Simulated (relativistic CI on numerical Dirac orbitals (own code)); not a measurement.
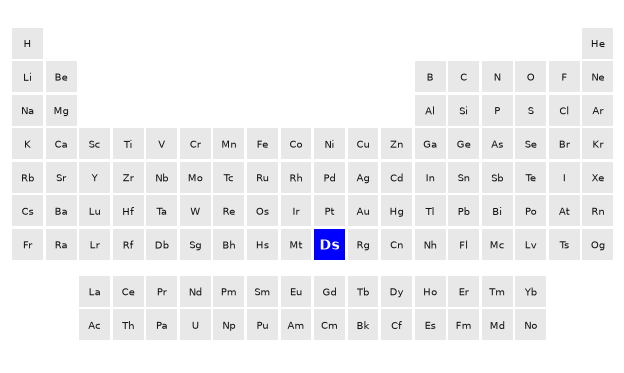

*The place of darmstadtium in the periodic table.*

**Relativistic CI calculation for Ds⁺**

Ds⁺. Level asked for: Dirac-Coulomb-Breit CI, KLI orbitals optimised for each configuration, model QED (radiative potential, 1s self-energy scaled to tabulated hydrogen-like ionisation energies), numerical settings as typed (relativistic CI on numerical Dirac orbitals, in-house).

## Input file
```
atom Ds  Z=110  charge=1  electrons=109
nucleus A=282  rms_radius_fm=6.0522
hamiltonian dirac-coulomb  breit=on  qed=on  c_scale=1
orbitals kli  potential=per-configuration
slater_scale 1
correlation none
mixing on
grid step=0.0125 r_max=161.8
scf mixing=0.4 start=green max_iterations=6 tolerance=2e-08 node_fill=0.05
configurations
  [Rn] 5f14 6d7 7s2
  [Rn] 5f14 6d8 7s
  [Rn] 5f14 6d9
end
```

Launched within a batch (the task file carries these settings):
```bash
python <driver script> task.json out
```

The program writes its results to a structured record and prints no log; tables and figures of this report are taken from that record.

## What the run reported

```tsv
quantity	value
outcome	not converged
hardware	1 CPU thread, shared host
```

## Diagnosis

The input is odd on purpose: iterations. The run did not meet its convergence test, so its last values are not results. To bear in mind: SCF of 1s2 2s2 2p6 3s2 3p6 3d10 4s2 4p6 4d10 4f14 5s2 5p6 5d10 5f14 6s2 6p6 6d7 7s2 did not converge.
